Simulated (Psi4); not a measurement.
## Run report: AlHO₂, field calculation

System: AlHO₂.
Method: CC2/jun-cc-pV(D+d)Z, RHF, sfX2C, in an applied electric field (Psi4 1.11).

The geometry comes from this level: GFN2-xTB.

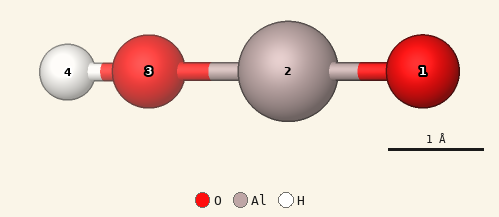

**Figure 1.** The structure (ball-and-stick view, seen at a tilt; atoms are numbered from 1 in the order of the input). Sticks mark near contacts. Bond lengths as drawn: Al–O 1.57 to 1.63 Å and H–O 0.95 Å.

Input file (input.in)
```
memory 1600 MB

molecule mol {
  0 1
  O     -1.605830    -1.403740    -0.651200
  Al    -0.474020    -0.415070    -0.191330
  O      0.698750     0.609040     0.285100
  H      1.381100     1.209770     0.557430
  symmetry c1
  no_reorient
  no_com
}

set {
  scf_type       pk
  freeze_core    true
  perturb_h      true
  perturb_with   dipole
  perturb_dipole [0.0, 0.02, 0.0]
  relativistic   x2c
}

energy('cc2/jun-cc-pV(D+d)Z')
print_variables()
```

Run on 1 thread of AMD EPYC (Zen 3), 192 GiB of memory available, shared host.

Run as:
```bash
psi4 input.in input.out -n 1
```

Output
```
Psi4 1.11 release

Relativistic analytic gradients are not implemented yet, re-routing to finite differences.

   => Loading Basis Set <=

    Name: JUN-CC-PV(D+D)Z
    Role: ORBITAL
    Keyword: BASIS

         ---------------------------------------------------------
                                   SCF
                              RHF Reference
                        1 Threads,   1525 MiB Core
         ---------------------------------------------------------

  ==> Geometry <==

    Molecular point group: c1
    Full point group: C1

    Geometry (in Angstrom), charge = 0, multiplicity = 1:

       Center              X                  Y                   Z               Mass
    ------------   -----------------  -----------------  -----------------  -----------------
         O           -1.605830000000    -1.403740000000    -0.651200000000    15.994914619570
         AL          -0.474020000000    -0.415070000000    -0.191330000000    26.981538530000
         O            0.698750000000     0.609040000000     0.285100000000    15.994914619570
         H            1.381100000000     1.209770000000     0.557430000000     1.007825032230

  Running in c1 symmetry.

  Rotational constants: A = 121675.27704  B =      0.15325  C =      0.15325 [cm^-1]
  Rotational constants: A = 3647733038.31472  B =   4594.42502  C =   4594.41925 [MHz]
  Nuclear repulsion =   87.153855326005541

  Charge       = 0
  Multiplicity = 1
  Electrons    = 30
  Nalpha       = 15
  Nbeta        = 15

  ==> Algorithm <==

  SCF Algorithm Type is PK.
  DIIS enabled.
  MOM disabled.
  Fractional occupation disabled.
  Guess Type is SAD.
  Energy threshold   = 1.00e-08
  Density threshold  = 1.00e-08
  Integral threshold = 1.00e-12

  ==> Primary Basis <==

  Basis Set: JUN-CC-PV(D+D)Z
    Blend: JUN-CC-PV(D+D)Z
    Number of shells: 30
    Number of basis functions: 68
    Number of Cartesian functions: 72
    Spherical Harmonics?: true
    Max angular momentum: 2

   => Loading Basis Set <=

    Name: (JUN-CC-PV(D+D)Z AUX)
    Role: DECON
    Keyword: BASIS_RELATIVISTIC

  ==> Integral Setup <==

  Using in-core PK algorithm.
   Calculation information:
      Number of atoms:                   4
      Number of AO shells:              30
      Number of primitives:            106
      Number of atomic orbitals:        72
      Number of basis functions:        68

      Integral cutoff                 1.00e-12
      Number of threads:                 1

  Performing in-core PK
  Using 5506062 doubles for integral storage.
  We computed 106141 shell quartets total.
  Whereas there are 108345 unique shell quartets.

  ==> DiskJK: Disk-Based J/K Matrices <==

    J tasked:                  Yes
    K tasked:                  Yes
    wK tasked:                  No
    Memory [MiB]:             1144
    Schwarz Cutoff:          1E-12

 OEINTS: Using relativistic (X2C) overlap, kinetic, and potential integrals.
  Perturbing V by 0.020000 mu(y).

  perturb_with = DIPOLE         ------------------------------------------------------------
         Spin-Free X2C Integrals at the One-Electron Level (SFX2C-1e)
         ------------------------------------------------------------

  ==> X2C Options <==

    Computational Basis: JUN-CC-PV(D+D)Z
    X2C Basis: (JUN-CC-PV(D+D)Z AUX)
    The X2C Hamiltonian will be computed in the X2C Basis

    Perturbing V by 0.020000 mu(y).

    Comparing only 68 out of 117 elements of H_Dirac

    The 1-norm of |H_X2C - H_Dirac| is: 77.956607213433

    WARNING: The X2C and Dirac Hamiltonians have substatially different eigenvalues!
             This is probably caused by the recontraction of the basis set.

  Minimum eigenvalue in the overlap matrix is 1.2110841641E-03.
  Reciprocal condition number of the overlap matrix is 2.3663118401E-04.
    Using symmetric orthogonalization.

  ==> Pre-Iterations <==

  SCF Guess: Superposition of Atomic Densities via on-the-fly atomic UHF (no occupation information).

   -------------------------
    Irrep   Nso     Nmo
   -------------------------
     A         68      68
   -------------------------
    Total      68      68
   -------------------------

  ==> Iterations <==

                        Total Energy        Delta E     RMS |[F,P]|

   @RHF iter SAD:  -391.43797263631183   -3.91438e+02   0.00000e+00
   @RHF iter   1:  -392.40989553328023   -9.71923e-01   1.26002e-02 DIIS/ADIIS
   @RHF iter   2:  -392.31448312795675    9.54124e-02   1.43950e-02 DIIS/ADIIS
   @RHF iter   3:  -392.72123108299485   -4.06748e-01   1.88350e-03 DIIS/ADIIS
   @RHF iter   4:  -392.72767298399850   -6.44190e-03   4.97349e-04 DIIS/ADIIS
   @RHF iter   5:  -392.72819424222450   -5.21258e-04   7.84210e-05 DIIS
   @RHF iter   6:  -392.72822888163915   -3.46394e-05   2.33719e-05 DIIS
   @RHF iter   7:  -392.72823520627043   -6.32463e-06   1.15073e-05 DIIS
   @RHF iter   8:  -392.72823763314648   -2.42688e-06   4.61666e-06 DIIS
   @RHF iter   9:  -392.72823804130826   -4.08162e-07   7.29819e-07 DIIS
   @RHF iter  10:  -392.72823804770212   -6.39386e-09   2.38853e-07 DIIS
   @RHF iter  11:  -392.72823804855074   -8.48615e-10   9.84521e-08 DIIS
   @RHF iter  12:  -392.72823804872371   -1.72975e-10   3.11857e-08 DIIS
   @RHF iter  13:  -392.72823804873821   -1.44951e-11   7.93296e-09 DIIS
  Energy and wave function converged.

  ==> Post-Iterations <==

    Orbital Energies [Eh]
    ---------------------

    Doubly Occupied:

       1A    -58.636137     2A    -20.636932     3A    -20.472951
       4A     -4.934832     5A     -3.233325     6A     -3.232772
       7A     -3.232716     8A     -1.388046     9A     -1.144109
      10A     -0.799424    11A     -0.581866    12A     -0.581698
      13A     -0.425634    14A     -0.376601    15A     -0.374281

    Virtual:

      16A     -0.045100    17A      0.023635    18A      0.044076
      19A      0.056353    20A      0.102669    21A      0.132921
      22A      0.141163    23A      0.170285    24A      0.184013
      25A      0.189998    26A      0.226498    27A      0.302691
      28A      0.358256    29A      0.366006    30A      0.381526
      31A      0.409238    32A      0.412362    33A      0.412397
      34A      0.431914    35A      0.440511    36A      0.463458
      37A      0.593927    38A      0.635933    39A      0.636893
      40A      0.819144    41A      1.052826    42A      1.168003
      43A      1.364624    44A      1.364920    45A      1.564617
      46A      1.565097    47A      1.692122    48A      1.709232
      49A      1.709595    50A      1.856588    51A      2.223353
      52A      2.310588    53A      2.363405    54A      2.363405
      55A      2.443262    56A      2.443401    57A      2.512706
      58A      2.806196    59A      2.889800    60A      2.889800
      61A      3.093902    62A      3.093902    63A      3.168754
      64A      3.168834    65A      3.264253    66A      3.264304
      67A      3.720933    68A      4.247176

    Final Occupation by Irrep:
              A
    DOCC [    15 ]
    NA   [    15 ]
    NB   [    15 ]

  @RHF Final Energy:  -392.72823804873821

   => Energetics <=

    Nuclear Repulsion Energy =             87.1538553260055409
    One-Electron Energy =                -719.6615380373264088
    Two-Electron Energy =                 239.7794446625826481
    Total Energy =                       -392.7282380487382056

Computation Completed

Properties will be evaluated at   0.000000,   0.000000,   0.000000 [a0]

Properties computed using the SCF density matrix

 Multipole Moments:

 ------------------------------------------------------------------------------------
     Multipole            Electronic (a.u.)      Nuclear  (a.u.)        Total (a.u.)
 ------------------------------------------------------------------------------------

 L = 1.  Multiply by 2.5417464519 to convert [e a0] to [Debye]
 Dipole X            :         24.5343360          -22.7481452            1.7861908
 Dipole Y            :         21.0330413          -19.9247809            1.1082604
 Dipole Z            :          9.9035083           -9.1815367            0.7219716
 Magnitude           :                                                    2.2226025

 ------------------------------------------------------------------------------------

	total time  =          3 seconds =       0.05 minutes
   => Loading Basis Set <=

    Name: (JUN-CC-PV(D+D)Z AUX)
    Role: DECON
    Keyword: BASIS_RELATIVISTIC

 MINTS: Wrapper to libmints.

   Calculation information:
      Number of threads:                 1
      Number of atoms:                   4
      Number of AO shells:              30
      Number of SO shells:              30
      Number of primitives:            106
      Number of atomic orbitals:        72
      Number of basis functions:        68

      Number of irreps:                  1
      Integral cutoff                 1.00e-12
      Number of functions per irrep: [  68 ]

 OEINTS: Overlap, kinetic, potential, dipole, and quadrupole integrals
         stored in file 35.

      Computing two-electron integrals...done
      Computed 2574461 non-zero two-electron integrals.
        Stored in file 33.

	Wfn Parameters:
	--------------------
	Wavefunction         = CC2
	Number of irreps     = 1
	Number of MOs        = 68
	Number of active MOs = 61
	AO-Basis             = NONE
	Semicanonical        = false
	Reference            = RHF
	Print Level          = 1

	IRREP	# MOs	# FZDC	# DOCC	# SOCC	# VIRT	# FZVR
	-----	-----	------	------	------	------	------
	 A	   68	    7	    8	    0	    53	    0
	Transforming integrals...
	IWL integrals will be deleted.
	(OO|OO)...
	Presorting SO-basis two-electron integrals.
	Sorting File: SO Ints (nn|nn) nbuckets = 1
	Constructing frozen core operators
	Starting first half-transformation.
	Sorting half-transformed integrals.
	First half integral transformation complete.
	Starting second half-transformation.
	Two-electron integral transformation complete.
	(OO|OV)...
	Starting second half-transformation.
	Two-electron integral transformation complete.
	(OO|VV)...
	Starting second half-transformation.
	Two-electron integral transformation complete.
	(OV|OO)...
	Starting first half-transformation.
	Sorting half-transformed integrals.
	First half integral transformation complete.
	Starting second half-transformation.
	Two-electron integral transformation complete.
	(OV|OV)...
	Starting second half-transformation.
	Two-electron integral transformation complete.
	(OV|VV)...
	Starting second half-transformation.
	Two-electron integral transformation complete.
	(VV|OO)...
	Starting first half-transformation.
	Sorting half-transformed integrals.
	First half integral transformation complete.
	Starting second half-transformation.
	Two-electron integral transformation complete.
	(VV|OV)...
	Starting second half-transformation.
	Two-electron integral transformation complete.
	(VV|VV)...
	Starting second half-transformation.
	Two-electron integral transformation complete.
	Frozen core energy     =   -423.42732971336454

	Size of irrep 0 of <ab|cd> integrals:      7.890 (MW) /     63.124 (MB)
	Total:                                     7.890 (MW) /     63.124 (MB)

	Size of irrep 0 of <ia|bc> integrals:      1.191 (MW) /      9.528 (MB)
	Total:                                     1.191 (MW) /      9.528 (MB)

	Size of irrep 0 of tijab amplitudes:       0.180 (MW) /      1.438 (MB)
	Total:                                     0.180 (MW) /      1.438 (MB)

	Nuclear Rep. energy          =     87.15385532600554
	SCF energy                   =   -392.72823804873821
	One-electron energy          =   -101.56621002751369
	Two-electron energy          =     45.11144636613420
	Reference energy             =   -392.72823804873849

	total time  =          2 seconds =       0.03 minutes
            **************************
            *                        *
            *        CCENERGY        *
            *                        *
            **************************

    Nuclear Rep. energy (wfn)     =   87.153855326005541
    SCF energy          (wfn)     = -392.728238048738206
    Reference energy    (file100) = -392.728238048738490

    Input parameters:
    -----------------
    Wave function   =     CC2
    Reference wfn   =     RHF
    Brueckner       =     No
    Memory (Mbytes) =     1600.0
    Maxiter         =     50
    R_Convergence   =     1.0e-07
    E_Convergence   =     1.0e-06
    Restart         =     Yes
    DIIS            =     Yes
    AO Basis        =     NONE
    ABCD            =     NEW
    Cache Level     =     2
    Cache Type      =     LOW
    Print Level     =     1
    Num. of threads =     1
    # Amps to Print =     10
    Print MP2 Amps? =     No
    Analyze T2 Amps =     No
    Print Pair Ener =     No
    Local CC        =     No
    SCS-MP2         =     False
    SCSN-MP2        =     False
    SCS-CCSD        =     False

MP2 correlation energy -0.4583592103265776
                Solving CC Amplitude Equations
                ------------------------------
  Iter             Energy              RMS        T1Diag      D1Diag    New D1Diag    D2Diag
  ----     ---------------------    ---------   ----------  ----------  ----------   --------
     0        -0.458359210326578    0.000e+00    0.000000    0.000000    0.000000    0.153642
     1        -0.456854186284262    9.997e-02    0.024992    0.062803    0.062803    0.153642
     2        -0.468162517123369    4.613e-02    0.026608    0.066890    0.066890    0.170655
     3        -0.476300056157841    3.679e-02    0.041020    0.108569    0.108569    0.186380
     4        -0.477138580598283    1.095e-02    0.044538    0.120079    0.120079    0.192438
     5        -0.477059599094980    6.539e-03    0.045596    0.126303    0.126303    0.194601
     6        -0.477212372846682    2.879e-03    0.046257    0.129716    0.129716    0.195630
     7        -0.477323807160767    1.735e-03    0.046668    0.132218    0.132218    0.196344
     8        -0.477303017894478    6.799e-04    0.046684    0.132979    0.132979    0.196558
     9        -0.477295755878948    3.042e-04    0.046653    0.133067    0.133067    0.196572
    10        -0.477293789400280    1.204e-04    0.046661    0.133170    0.133170    0.196599
    11        -0.477289964269289    7.137e-05    0.046660    0.133214    0.133214    0.196610
    12        -0.477291153780408    2.754e-05    0.046659    0.133216    0.133216    0.196615
    13        -0.477291293935010    1.856e-05    0.046660    0.133226    0.133226    0.196619
    14        -0.477291714116436    1.062e-05    0.046661    0.133232    0.133232    0.196623
    15        -0.477291752880793    6.627e-06    0.046660    0.133231    0.133231    0.196624
    16        -0.477291417056804    3.699e-06    0.046660    0.133232    0.133232    0.196624
    17        -0.477291380829529    2.306e-06    0.046660    0.133230    0.133230    0.196623
    18        -0.477291307981214    1.105e-06    0.046660    0.133229    0.133229    0.196623
    19        -0.477291311856796    4.326e-07    0.046660    0.133229    0.133229    0.196623
    20        -0.477291327139969    2.826e-07    0.046660    0.133228    0.133228    0.196623
    21        -0.477291335459870    1.247e-07    0.046660    0.133228    0.133228    0.196623
    22        -0.477291337091594    6.368e-08    0.046660    0.133228    0.133228    0.196623

    Iterations converged.

    Largest TIA Amplitudes:
              5   3        -0.0903244730
              6   6        -0.0731445361
              7   5        -0.0640993569
              5   0         0.0588810911
              7   0         0.0435073339
              5   7         0.0418639327
              7   3        -0.0358079674
              6   2        -0.0333615813
              5   1         0.0282501576
              7   7        -0.0259378155

    Largest TIjAb Amplitudes:
      5   5   3   3        -0.0478511442
      6   6   6   6        -0.0474430807
      5   6   3   6        -0.0399625143
      6   5   6   3        -0.0399625143
      7   7   5   5        -0.0391020151
      5   7   3   5        -0.0361685967
      7   5   5   3        -0.0361685967
      6   7   6   5        -0.0350084549
      7   6   5   6        -0.0350084549
      3   3  27  27        -0.0300732200

    SCF energy       (wfn)                    = -392.728238048738206
    Reference energy (file100)                = -392.728238048738490

    Opposite-spin MP2 correlation energy      =   -0.333703766498837
    Same-spin MP2 correlation energy          =   -0.124655443827741
    Singles MP2 correlation energy            =   -0.000000000000000
    MP2 correlation energy                    =   -0.458359210326578
      * MP2 total energy                      = -393.186597259065081
    CC2 correlation energy                    =   -0.477291337091594
      * CC2 total energy                      = -393.205529385830062

  Variable Map:
  ----------------------------------------------------------------------------
  "CC D1 DIAGNOSTIC"                     =>       0.133228354911
  "CC D2 DIAGNOSTIC"                     =>       0.196623077304
  "CC NEW D1 DIAGNOSTIC"                 =>       0.133228354911
  "CC T1 DIAGNOSTIC"                     =>       0.046659816712
  "CC2 CORRELATION ENERGY"               =>      -0.477291337092
  "CC2 TOTAL ENERGY"                     =>    -393.205529385830
  "CURRENT CORRELATION ENERGY"           =>      -0.477291337092
  "CURRENT ENERGY"                       =>    -393.205529385830
  "CURRENT REFERENCE ENERGY"             =>    -392.728238048738
  "DD SOLVATION ENERGY"                  =>       0.000000000000
  "HF KINETIC ENERGY"                    =>     390.260323906730
  "HF POTENTIAL ENERGY"                  =>    -782.988561955468
  "HF TOTAL ENERGY"                      =>    -392.728238048738
  "HF VIRIAL RATIO"                      =>       2.006323763885
  "MP2 CORRELATION ENERGY"               =>      -0.458359210327
  "MP2 DOUBLES ENERGY"                   =>      -0.458359210327
  "MP2 OPPOSITE-SPIN CORRELATION ENERGY" =>      -0.333703766499
  "MP2 SAME-SPIN CORRELATION ENERGY"     =>      -0.124655443828
  "MP2 SINGLES ENERGY"                   =>      -0.000000000000
  "MP2 TOTAL ENERGY"                     =>    -393.186597259065
  "NUCLEAR REPULSION ENERGY"             =>      87.153855326006
  "ONE-ELECTRON ENERGY"                  =>    -719.661538037326
  "PCM POLARIZATION ENERGY"              =>       0.000000000000
  "PE ENERGY"                            =>       0.000000000000
  "SCF ITERATION ENERGY"                 =>    -392.728238048738
  "SCF ITERATIONS"                       =>      13.000000000000
  "SCF TOTAL ENERGY"                     =>    -392.728238048738
  "TWO-ELECTRON ENERGY"                  =>     239.779444662583

  Array Variable Map:
  ----------------------------------------------------------------------------
  "CURRENT DIPOLE"                       =>       1.786190810526 ... 0.721971586260 1 by 3
  "SCF DIPOLE"                           =>       1.786190810526 ... 0.721971586260 1 by 3
  "SCF TOTAL ENERGIES"                   =>    -391.437972636312 ... -392.728238048738 1 by 14

    Psi4 run time: 0:00:11.89
```

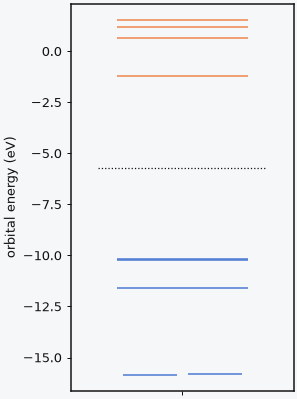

**Figure 2.** Orbital energies near the frontier (SCF reference); the dotted line parts filled from empty levels, and levels within 0.02 eV of each other stand side by side. Highest filled −10.18 eV, lowest empty −1.23 eV, 8.95 eV apart.

Key numbers

| quantity | value |
| --- | --- |
| outcome | converged |
| total energy | −393.205529 hartree |
| SCF energy | −392.728238 hartree |
| MP2 energy | −393.186597 hartree |
| correlation energy | −0.477291 hartree |
| basis functions | 68 |
| T1 diagnostic | 0.047 |
| HOMO of the SCF reference | −10.18 eV |
| LUMO of the SCF reference | −1.23 eV |
| wall time | 13 s |
| peak memory | 0.36 GiB |

The record of the run, not the program, notes: large T1.
